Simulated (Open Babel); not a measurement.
Run report: SiNH4SF, symmetry calculation

The run: symmetry calculation of SiNH4SF, SMILES N[SiH](F)S. Method and program: molecular mechanics, charge models and file handling by Open Babel (Open Babel 3.2.1).

The geometry comes from this level: PBE0-D4/def2-TZVP.

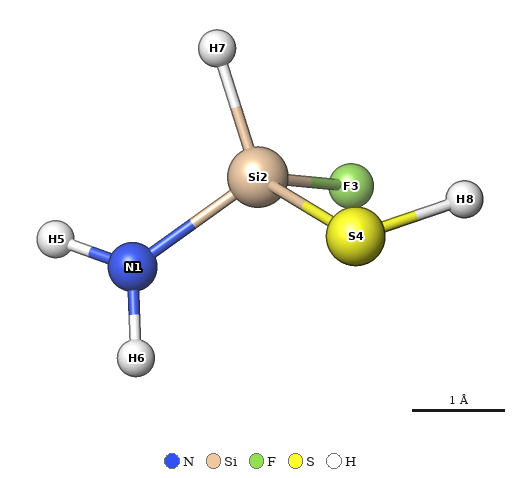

**Figure 1.** The structure (ball-and-stick view, seen at a tilt; atoms are numbered from 1 in the order of the input). Bond lengths as drawn: F–Si 1.60 Å, H–N 1.01 Å, H–S 1.34 Å, H–Si 1.48 Å, N–Si 1.69 Å and S–Si 2.12 Å.

Results in brief:

```json
{"quantity": "outcome", "value": "converged"}
{"quantity": "hardware", "value": "1 thread of Intel Xeon @ 2.90GHz (Ice Lake), 192 GiB of memory available, shared host"}
{"quantity": "peak memory", "value": "0.068 GiB"}
```

Input file (mol.xyz):
```
8
molecule
N     -0.902100     0.955900     0.412200
Si     0.375500    -0.130000     0.216300
F      1.704300     0.467300    -0.449000
S     -0.326800    -1.638000    -1.101100
H     -0.992800     1.530800     1.232700
H     -1.456600     1.286800    -0.359400
H      0.790500    -0.596200     1.554500
H      0.900300    -1.933500    -1.562000
```

Launch command:
```bash
obsym mol.xyz
```

The program's output:
```
Point Group: C1
8
molecule
N         -0.91364        0.96301        0.41918
Si         0.36396       -0.12289        0.22328
F          1.69276        0.47441       -0.44203
S         -0.33834       -1.63089       -1.09413
H         -1.00434        1.53791        1.23967
H         -1.46814        1.29391       -0.35242
H          0.77896       -0.58909        1.56147
H          0.88876       -1.92639       -1.55503
```

The Open Babel run behind this (8 atoms in its input) took 0.04 s on one thread of Intel Xeon Platinum 8375C (Ice Lake). The machine was shared with other jobs, which can slow a run.
